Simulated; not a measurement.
# Molecular dynamics of SiNH7Se (part 1 of 3)

System: SiNH7Se.
Method: RKS r2SCAN-D4/def2-SVP.

It belongs to a series of runs on one base structure; here: dynamics from the highest image of the converged band. Figures and captions count atoms from 1; the log counts them from 0 in places.

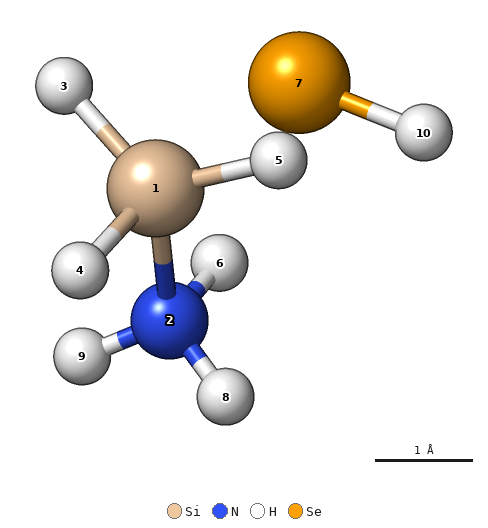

The input geometry (ball-and-stick view, seen at a tilt; atoms are numbered from 1 in the order of the input). Bond lengths as drawn: H–N 1.03 to 1.11 Å, H–Se 1.47 Å, H–Si 1.48 to 1.52 Å and N–Si 1.89 Å.

Input
```yaml
crystal:
  periodic: [false, false, false]
  atoms:
    - { symbol: Si, position_ang: [-0.89914, 0.545794, -0.229825] }
    - { symbol: "N", position_ang: [-0.046311, -0.912206, 0.628481] }
    - { symbol: H, position_ang: [-1.262989, 0.234544, -1.629899] }
    - { symbol: H, position_ang: [-2.195133, 0.401812, 0.542792] }
    - { symbol: H, position_ang: [-0.370415, 1.865271, 0.182504] }
    - { symbol: H, position_ang: [0.903189, -0.893989, 0.045636] }
    - { symbol: Se, position_ang: [1.841342, 0.248215, -1.385129] }
    - { symbol: H, position_ang: [0.130366, -0.748829, 1.625158] }
    - { symbol: H, position_ang: [-0.554201, -1.799139, 0.538385] }
    - { symbol: H, position_ang: [2.453191, 1.058525, -0.318104] }
basis:
  gaussian: { orbitals: def2-SVP }
hamiltonian:
  xc: r2scan
  dispersion: d4
md:
  timestep: 0.5
  n_steps: 200
  ensemble: nve
  temperature: 100.0
  initial_velocities: maxwell_boltzmann
  seed: 2398
```

Run on 2 threads of Intel Xeon (Granite Rapids), 16 GiB of memory available, shared host.

Launched with:
```bash
dft run input.yaml --threads 2 --pin off --max-ram 3072MiB --backend cpu --events-out ev --progress --plain --runs-dir out
```

Log
```
Engine: dft, x86_64-unknown-linux-gnu
Functional definition: r2SCAN
  parameter k0 = 0.174
  parameter k1 = 0.065
  parameter a1 = 4.9479
  exchange = r2scan_x(k0 = k0, k1 = k1, a1 = a1)
  correlation = r2scan_c
1120 factors; their error is unknown
mean field evaluation 1: about -74813.7875 eV, gradient 4.3e1 eV
mean field evaluation 2: about -74809.8085 eV, gradient 6.0e1 eV
mean field evaluation 4: about -74817.6491 eV, gradient 3.6e0 eV
mean field evaluation 8: about -74817.6862 eV, gradient 3.1e-2 eV
mean field evaluation 16: about -74817.5437 eV, gradient 8.2e-5 eV
mean field -74817.54370152 eV, -2749.4940178782 hartree, gradient 1.1e-5 eV, S^2 0.000000; 0 other end points of the search recorded, 0 dependent functions left out
the calculation of the forces begins
reference -74817.54371117 eV, -2749.4940182329 hartree; 31, 31 occupied and 68, 68 virtual orbitals, 1120 factors
md step     0: t =     0.00 fs  T =   100.0 K  F+E_penalty+E_count = -74817.59117213 eV  E_kin = 0.103408 eV  conserved = -74817.48776413 eV  (27 SCF iters)
these checks for a lower state are left out or cut short: starts, cluster_reference, orbital_swaps, neighbouring_geometries, increment
1120 factors; their error is unknown
mean field -74817.54257918 eV, -2749.4939766330 hartree, gradient 2.2e-5 eV, S^2 0.000000; 0 other end points of the search recorded, 0 dependent functions left out
the calculation of the forces begins
reference -74817.54258883 eV, -2749.4939769879 hartree; 31, 31 occupied and 68, 68 virtual orbitals, 1120 factors
md step     1: t =     0.50 fs  T =    98.9 K  F+E_penalty+E_count = -74817.59004215 eV  E_kin = 0.102290 eV  conserved = -74817.48775238 eV  (29 SCF iters)
[... from here on the SCF iterations and repeated set-up lines of each step are left out, up to the last step ...]
md step     2: t =     1.00 fs  T =    95.8 K  F+E_penalty+E_count = -74817.58682627 eV  E_kin = 0.099106 eV  conserved = -74817.48772000 eV  (29 SCF iters)
md step     3: t =     1.50 fs  T =    91.3 K  F+E_penalty+E_count = -74817.58203269 eV  E_kin = 0.094360 eV  conserved = -74817.48767242 eV  (30 SCF iters)
md step     4: t =     2.00 fs  T =    85.9 K  F+E_penalty+E_count = -74817.57640146 eV  E_kin = 0.088781 eV  conserved = -74817.48762000 eV  (29 SCF iters)
md step     5: t =     2.50 fs  T =    80.4 K  F+E_penalty+E_count = -74817.57075362 eV  E_kin = 0.083181 eV  conserved = -74817.48757306 eV  (29 SCF iters)
md step     6: t =     3.00 fs  T =    75.7 K  F+E_penalty+E_count = -74817.56582449 eV  E_kin = 0.078283 eV  conserved = -74817.48754109 eV  (29 SCF iters)
md step     7: t =     3.50 fs  T =    72.1 K  F+E_penalty+E_count = -74817.56211508 eV  E_kin = 0.074585 eV  conserved = -74817.48752992 eV  (29 SCF iters)
md step     8: t =     4.00 fs  T =    69.9 K  F+E_penalty+E_count = -74817.55980120 eV  E_kin = 0.072261 eV  conserved = -74817.48754028 eV  (30 SCF iters)
md step     9: t =     4.50 fs  T =    68.8 K  F+E_penalty+E_count = -74817.55872157 eV  E_kin = 0.071154 eV  conserved = -74817.48756793 eV  (30 SCF iters)
md step    10: t =     5.00 fs  T =    68.5 K  F+E_penalty+E_count = -74817.55844364 eV  E_kin = 0.070839 eV  conserved = -74817.48760513 eV  (30 SCF iters)
md step    11: t =     5.50 fs  T =    68.4 K  F+E_penalty+E_count = -74817.55838423 eV  E_kin = 0.070742 eV  conserved = -74817.48764263 eV  (31 SCF iters)
md step    12: t =     6.00 fs  T =    68.0 K  F+E_penalty+E_count = -74817.55795110 eV  E_kin = 0.070278 eV  conserved = -74817.48767275 eV  (31 SCF iters)
md step    13: t =     6.50 fs  T =    66.7 K  F+E_penalty+E_count = -74817.55666783 eV  E_kin = 0.068978 eV  conserved = -74817.48768995 eV  (31 SCF iters)
md step    14: t =     7.00 fs  T =    64.4 K  F+E_penalty+E_count = -74817.55426112 eV  E_kin = 0.066569 eV  conserved = -74817.48769241 eV  (31 SCF iters)
md step    15: t =     7.50 fs  T =    60.9 K  F+E_penalty+E_count = -74817.55069658 eV  E_kin = 0.063017 eV  conserved = -74817.48767970 eV  (30 SCF iters)
md step    16: t =     8.00 fs  T =    56.6 K  F+E_penalty+E_count = -74817.54617462 eV  E_kin = 0.058520 eV  conserved = -74817.48765499 eV  (30 SCF iters)
md step    17: t =     8.50 fs  T =    51.7 K  F+E_penalty+E_count = -74817.54108692 eV  E_kin = 0.053465 eV  conserved = -74817.48762232 eV  (30 SCF iters)
md step    18: t =     9.00 fs  T =    46.8 K  F+E_penalty+E_count = -74817.53595250 eV  E_kin = 0.048366 eV  conserved = -74817.48758652 eV  (29 SCF iters)
md step    19: t =     9.50 fs  T =    42.3 K  F+E_penalty+E_count = -74817.53133940 eV  E_kin = 0.043786 eV  conserved = -74817.48755307 eV  (30 SCF iters)
md step    20: t =    10.00 fs  T =    38.9 K  F+E_penalty+E_count = -74817.52777845 eV  E_kin = 0.040251 eV  conserved = -74817.48752723 eV  (30 SCF iters)
md step    21: t =    10.50 fs  T =    36.9 K  F+E_penalty+E_count = -74817.52567837 eV  E_kin = 0.038165 eV  conserved = -74817.48751366 eV  (23 SCF iters)
md step    22: t =    11.00 fs  T =    36.5 K  F+E_penalty+E_count = -74817.52525220 eV  E_kin = 0.037737 eV  conserved = -74817.48751545 eV  (23 SCF iters)
md step    23: t =    11.50 fs  T =    37.7 K  F+E_penalty+E_count = -74817.52646919 eV  E_kin = 0.038936 eV  conserved = -74817.48753325 eV  (30 SCF iters)
md step    24: t =    12.00 fs  T =    40.1 K  F+E_penalty+E_count = -74817.52904561 eV  E_kin = 0.041481 eV  conserved = -74817.48756466 eV  (31 SCF iters)
md step    25: t =    12.50 fs  T =    43.4 K  F+E_penalty+E_count = -74817.53248291 eV  E_kin = 0.044878 eV  conserved = -74817.48760451 eV  (30 SCF iters)
md step    26: t =    13.00 fs  T =    46.9 K  F+E_penalty+E_count = -74817.53615063 eV  E_kin = 0.048505 eV  conserved = -74817.48764531 eV  (30 SCF iters)
md step    27: t =    13.50 fs  T =    50.0 K  F+E_penalty+E_count = -74817.53940305 eV  E_kin = 0.051724 eV  conserved = -74817.48767941 eV  (31 SCF iters)
md step    28: t =    14.00 fs  T =    52.2 K  F+E_penalty+E_count = -74817.54170364 eV  E_kin = 0.054004 eV  conserved = -74817.48769966 eV  (30 SCF iters)
md step    29: t =    14.50 fs  T =    53.2 K  F+E_penalty+E_count = -74817.54273339 eV  E_kin = 0.055031 eV  conserved = -74817.48770215 eV  (30 SCF iters)
md step    30: t =    15.00 fs  T =    53.0 K  F+E_penalty+E_count = -74817.54245268 eV  E_kin = 0.054766 eV  conserved = -74817.48768683 eV  (30 SCF iters)
md step    31: t =    15.50 fs  T =    51.7 K  F+E_penalty+E_count = -74817.54110132 eV  E_kin = 0.053443 eV  conserved = -74817.48765785 eV  (31 SCF iters)
md step    32: t =    16.00 fs  T =    49.8 K  F+E_penalty+E_count = -74817.53913292 eV  E_kin = 0.051511 eV  conserved = -74817.48762204 eV  (30 SCF iters)
md step    33: t =    16.50 fs  T =    47.9 K  F+E_penalty+E_count = -74817.53710211 eV  E_kin = 0.049513 eV  conserved = -74817.48758911 eV  (30 SCF iters)
md step    34: t =    17.00 fs  T =    46.4 K  F+E_penalty+E_count = -74817.53552679 eV  E_kin = 0.047961 eV  conserved = -74817.48756601 eV  (30 SCF iters)
md step    35: t =    17.50 fs  T =    45.7 K  F+E_penalty+E_count = -74817.53477281 eV  E_kin = 0.047216 eV  conserved = -74817.48755715 eV  (30 SCF iters)
md step    36: t =    18.00 fs  T =    45.9 K  F+E_penalty+E_count = -74817.53498357 eV  E_kin = 0.047420 eV  conserved = -74817.48756308 eV  (31 SCF iters)
md step    37: t =    18.50 fs  T =    46.9 K  F+E_penalty+E_count = -74817.53607152 eV  E_kin = 0.048491 eV  conserved = -74817.48758062 eV  (30 SCF iters)
md step    38: t =    19.00 fs  T =    48.5 K  F+E_penalty+E_count = -74817.53776559 eV  E_kin = 0.050161 eV  conserved = -74817.48760438 eV  (28 SCF iters)
md step    39: t =    19.50 fs  T =    50.3 K  F+E_penalty+E_count = -74817.53969256 eV  E_kin = 0.052064 eV  conserved = -74817.48762902 eV  (30 SCF iters)
md step    40: t =    20.00 fs  T =    52.0 K  F+E_penalty+E_count = -74817.54146394 eV  E_kin = 0.053814 eV  conserved = -74817.48764986 eV  (29 SCF iters)
md step    41: t =    20.50 fs  T =    53.3 K  F+E_penalty+E_count = -74817.54274913 eV  E_kin = 0.055085 eV  conserved = -74817.48766414 eV  (29 SCF iters)
md step    42: t =    21.00 fs  T =    53.8 K  F+E_penalty+E_count = -74817.54332190 eV  E_kin = 0.055652 eV  conserved = -74817.48767031 eV  (29 SCF iters)
md step    43: t =    21.50 fs  T =    53.6 K  F+E_penalty+E_count = -74817.54308327 eV  E_kin = 0.055415 eV  conserved = -74817.48766837 eV  (30 SCF iters)
md step    44: t =    22.00 fs  T =    52.6 K  F+E_penalty+E_count = -74817.54206420 eV  E_kin = 0.054405 eV  conserved = -74817.48765892 eV  (31 SCF iters)
md step    45: t =    22.50 fs  T =    51.0 K  F+E_penalty+E_count = -74817.54041614 eV  E_kin = 0.052773 eV  conserved = -74817.48764307 eV  (31 SCF iters)
md step    46: t =    23.00 fs  T =    49.1 K  F+E_penalty+E_count = -74817.53839215 eV  E_kin = 0.050769 eV  conserved = -74817.48762333 eV  (31 SCF iters)
md step    47: t =    23.50 fs  T =    47.1 K  F+E_penalty+E_count = -74817.53631365 eV  E_kin = 0.048712 eV  conserved = -74817.48760130 eV  (30 SCF iters)
md step    48: t =    24.00 fs  T =    45.4 K  F+E_penalty+E_count = -74817.53453030 eV  E_kin = 0.046949 eV  conserved = -74817.48758105 eV  (31 SCF iters)
md step    49: t =    24.50 fs  T =    44.3 K  F+E_penalty+E_count = -74817.53336209 eV  E_kin = 0.045796 eV  conserved = -74817.48756635 eV  (30 SCF iters)
md step    50: t =    25.00 fs  T =    44.0 K  F+E_penalty+E_count = -74817.53303963 eV  E_kin = 0.045479 eV  conserved = -74817.48756061 eV  (30 SCF iters)
md step    51: t =    25.50 fs  T =    44.6 K  F+E_penalty+E_count = -74817.53365131 eV  E_kin = 0.046085 eV  conserved = -74817.48756587 eV  (30 SCF iters)
md step    52: t =    26.00 fs  T =    46.0 K  F+E_penalty+E_count = -74817.53511325 eV  E_kin = 0.047531 eV  conserved = -74817.48758178 eV  (30 SCF iters)
md step    53: t =    26.50 fs  T =    47.9 K  F+E_penalty+E_count = -74817.53717608 eV  E_kin = 0.049571 eV  conserved = -74817.48760527 eV  (30 SCF iters)
md step    54: t =    27.00 fs  T =    50.1 K  F+E_penalty+E_count = -74817.53947339 eV  E_kin = 0.051842 eV  conserved = -74817.48763101 eV  (30 SCF iters)
md step    55: t =    27.50 fs  T =    52.2 K  F+E_penalty+E_count = -74817.54160499 eV  E_kin = 0.053952 eV  conserved = -74817.48765263 eV  (30 SCF iters)
md step    56: t =    28.00 fs  T =    53.7 K  F+E_penalty+E_count = -74817.54323573 eV  E_kin = 0.055571 eV  conserved = -74817.48766476 eV  (30 SCF iters)
md step    57: t =    28.50 fs  T =    54.7 K  F+E_penalty+E_count = -74817.54418120 eV  E_kin = 0.056517 eV  conserved = -74817.48766435 eV  (27 SCF iters)
md step    58: t =    29.00 fs  T =    54.9 K  F+E_penalty+E_count = -74817.54445407 eV  E_kin = 0.056802 eV  conserved = -74817.48765165 eV  (31 SCF iters)
md step    59: t =    29.50 fs  T =    54.8 K  F+E_penalty+E_count = -74817.54425490 eV  E_kin = 0.056624 eV  conserved = -74817.48763116 eV  (30 SCF iters)
md step    60: t =    30.00 fs  T =    54.4 K  F+E_penalty+E_count = -74817.54390439 eV  E_kin = 0.056295 eV  conserved = -74817.48760944 eV  (31 SCF iters)
md step    61: t =    30.50 fs  T =    54.3 K  F+E_penalty+E_count = -74817.54374050 eV  E_kin = 0.056147 eV  conserved = -74817.48759369 eV  (30 SCF iters)
md step    62: t =    31.00 fs  T =    54.6 K  F+E_penalty+E_count = -74817.54401007 eV  E_kin = 0.056421 eV  conserved = -74817.48758871 eV  (30 SCF iters)
md step    63: t =    31.50 fs  T =    55.3 K  F+E_penalty+E_count = -74817.54479291 eV  E_kin = 0.057197 eV  conserved = -74817.48759585 eV  (30 SCF iters)
md step    64: t =    32.00 fs  T =    56.4 K  F+E_penalty+E_count = -74817.54598029 eV  E_kin = 0.058368 eV  conserved = -74817.48761273 eV  (30 SCF iters)
md step    65: t =    32.50 fs  T =    57.7 K  F+E_penalty+E_count = -74817.54731119 eV  E_kin = 0.059678 eV  conserved = -74817.48763353 eV  (30 SCF iters)
md step    66: t =    33.00 fs  T =    58.8 K  F+E_penalty+E_count = -74817.54845396 eV  E_kin = 0.060801 eV  conserved = -74817.48765338 eV  (30 SCF iters)
md step    67: t =    33.50 fs  T =    59.4 K  F+E_penalty+E_count = -74817.54909486 eV  E_kin = 0.061428 eV  conserved = -74817.48766699 eV  (31 SCF iters)
md step    68: t =    34.00 fs  T =    59.3 K  F+E_penalty+E_count = -74817.54901512 eV  E_kin = 0.061343 eV  conserved = -74817.48767187 eV  (30 SCF iters)
md step    69: t =    34.50 fs  T =    58.5 K  F+E_penalty+E_count = -74817.54812995 eV  E_kin = 0.060462 eV  conserved = -74817.48766829 eV  (30 SCF iters)
md step    70: t =    35.00 fs  T =    56.9 K  F+E_penalty+E_count = -74817.54648797 eV  E_kin = 0.058829 eV  conserved = -74817.48765859 eV  (30 SCF iters)
md step    71: t =    35.50 fs  T =    54.7 K  F+E_penalty+E_count = -74817.54423940 eV  E_kin = 0.056594 eV  conserved = -74817.48764518 eV  (30 SCF iters)
md step    72: t =    36.00 fs  T =    52.2 K  F+E_penalty+E_count = -74817.54159308 eV  E_kin = 0.053962 eV  conserved = -74817.48763098 eV  (30 SCF iters)
md step    73: t =    36.50 fs  T =    49.5 K  F+E_penalty+E_count = -74817.53877349 eV  E_kin = 0.051156 eV  conserved = -74817.48761786 eV  (31 SCF iters)
md step    74: t =    37.00 fs  T =    46.8 K  F+E_penalty+E_count = -74817.53599096 eV  E_kin = 0.048384 eV  conserved = -74817.48760673 eV  (30 SCF iters)
md step    75: t =    37.50 fs  T =    44.3 K  F+E_penalty+E_count = -74817.53342493 eV  E_kin = 0.045827 eV  conserved = -74817.48759809 eV  (28 SCF iters)
md step    76: t =    38.00 fs  T =    42.2 K  F+E_penalty+E_count = -74817.53121459 eV  E_kin = 0.043622 eV  conserved = -74817.48759237 eV  (30 SCF iters)
md step    77: t =    38.50 fs  T =    40.5 K  F+E_penalty+E_count = -74817.52945052 eV  E_kin = 0.041860 eV  conserved = -74817.48759083 eV  (30 SCF iters)
md step    78: t =    39.00 fs  T =    39.2 K  F+E_penalty+E_count = -74817.52816040 eV  E_kin = 0.040567 eV  conserved = -74817.48759342 eV  (30 SCF iters)
md step    79: t =    39.50 fs  T =    38.4 K  F+E_penalty+E_count = -74817.52729881 eV  E_kin = 0.039698 eV  conserved = -74817.48760115 eV  (30 SCF iters)
md step    80: t =    40.00 fs  T =    37.8 K  F+E_penalty+E_count = -74817.52674008 eV  E_kin = 0.039127 eV  conserved = -74817.48761330 eV  (30 SCF iters)
md step    81: t =    40.50 fs  T =    37.4 K  F+E_penalty+E_count = -74817.52629205 eV  E_kin = 0.038665 eV  conserved = -74817.48762742 eV  (30 SCF iters)
md step    82: t =    41.00 fs  T =    36.8 K  F+E_penalty+E_count = -74817.52573420 eV  E_kin = 0.038094 eV  conserved = -74817.48763982 eV  (30 SCF iters)
md step    83: t =    41.50 fs  T =    36.0 K  F+E_penalty+E_count = -74817.52487654 eV  E_kin = 0.037230 eV  conserved = -74817.48764617 eV  (30 SCF iters)
md step    84: t =    42.00 fs  T =    34.8 K  F+E_penalty+E_count = -74817.52362616 eV  E_kin = 0.035983 eV  conserved = -74817.48764303 eV  (30 SCF iters)
md step    85: t =    42.50 fs  T =    33.3 K  F+E_penalty+E_count = -74817.52203937 eV  E_kin = 0.034410 eV  conserved = -74817.48762922 eV  (31 SCF iters)
md step    86: t =    43.00 fs  T =    31.7 K  F+E_penalty+E_count = -74817.52033778 eV  E_kin = 0.032731 eV  conserved = -74817.48760685 eV  (31 SCF iters)
md step    87: t =    43.50 fs  T =    30.3 K  F+E_penalty+E_count = -74817.51887468 eV  E_kin = 0.031294 eV  conserved = -74817.48758094 eV  (30 SCF iters)
md step    88: t =    44.00 fs  T =    29.5 K  F+E_penalty+E_count = -74817.51805511 eV  E_kin = 0.030497 eV  conserved = -74817.48755839 eV  (30 SCF iters)
```

Time and hardware: the r2SCAN-D4/def2-SVP dynamics run behind this (10 atoms in its input) needed 5.6 min of wall time on 2 threads of Intel Xeon 6975P-C (Granite Rapids). The machine was shared with other jobs. The program was a development build.
